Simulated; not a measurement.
C: single-point calculation

- system: C (4 atoms in the cell)
- method: DFT, pw91, plane waves, PAW

The structure was built on a prototype by a generator. The geometry comes from this level: r2SCAN.

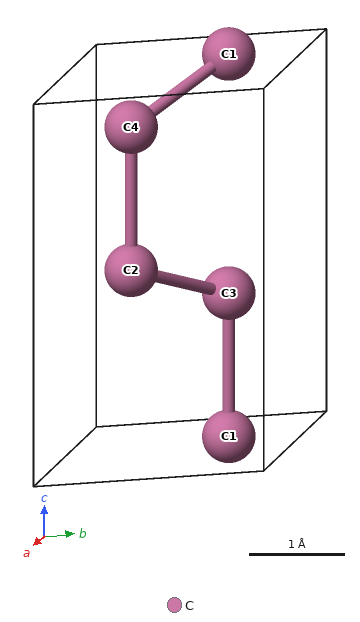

Fig. 1: The structure (ball-and-stick view of the cell of the calculation, seen slightly off an axis; atoms are numbered from 1 in the order of the input). Near neighbours in the crystal (not all of them lie inside the picture): C has 4 C at 1.54 to 1.56 Å.

**The input**
```yaml
crystal:
  lattice:
    - [2.503195371, 0.0, 0.0]
    - [-1.2515976855, 2.1678307819, 0.0]
    - [0.0, 0.0, 4.1688692747]
  atoms:
    - { symbol: C, position: [0.3333333333, 0.6666666667, 0.0002313176] }
    - { symbol: C, position: [0.6666666667, 0.3333333333, 0.5002313176] }
    - { symbol: C, position: [0.3333333333, 0.6666666667, 0.3747686824] }
    - { symbol: C, position: [0.6666666667, 0.3333333333, 0.8747686824] }
kpoints:
  mp_grid: { grid: [9, 9, 4] }
hamiltonian:
  xc: pw91
scf:
  occupations: { method: fixed }
  n_extra_bands: 5
output:
  forces: true
  stress: true
  eigenvalues: true
```

Hardware: 4 CPU threads, shared host.

Launched with:
```bash
dft run input.yaml --threads 4 --pin off --max-ram 3686MiB --backend cpu --events-out ev --progress --plain --runs-dir out
```

**Output**
```
Error: YAML parse error: error: line 14 column 7: hamiltonian.xc: unknown variant `pw91`, expected one of `lda`, `lda-pw`, `pw92`, `pbe`, `pbesol`, `rpbe`, `revpbe`, `blyp`, `pbe0`, `revpbe0`, `b3lyp`, `b3lyp5`, `hse06`, `wpbeh`, `hiss`, `lc_wpbe`, `cam_b3lyp`, `hf`, `r2scan`, `r2scanh`, `r2scan0`, `r2scan50`
  --> <input>:14:7
   |
12 |   mp_grid: { grid: [9, 9, 4] }
13 | hamiltonian:
14 |   xc: pw91
   |       ^ hamiltonian.xc: unknown variant `pw91`, expected one of `lda`, `lda-pw`, `pw92`, `pbe`, `pbesol`, `rpbe`, `revpbe`, `blyp`, `pbe0`, `revpbe0`, `b3lyp`, `b3lyp5`, `hse06`, `wpbeh`, `hiss`, `lc_wpbe`, `cam_b3lyp`, `hf`, `r2scan`, `r2scanh`, `r2scan0`, `r2scan50`
15 | scf:
16 |   occupations: { method: fixed }
   |
```

**Outcome**

- outcome: refused by the program
- space group (tolerance 0.01 Å): P6₃/mmc (194)

Some settings of this run were drawn to be unusual or wrong. The program refused the input: “YAML parse error: error: line 14 column 7: hamiltonian.xc: unknown variant `pw91`, expected one of `lda`, `lda-pw`, `pw92`, `pbe`, `pbesol`, `rpbe`, `revpbe`, `blyp`, `pbe0`, `revpbe0`, `b3lyp`, `b3lyp5`, `hse06`, `wpbeh`, `hiss`, `lc_wpbe`, `cam_b3lyp`, `hf`, `r2scan`, `r2scanh`, `r2scan0`, `r2scan50` --> …”

Timing: the run behind this (4 atoms in its input) lasted 0.01 s of wall time on 4 threads (processor not recorded). The program was a development build.
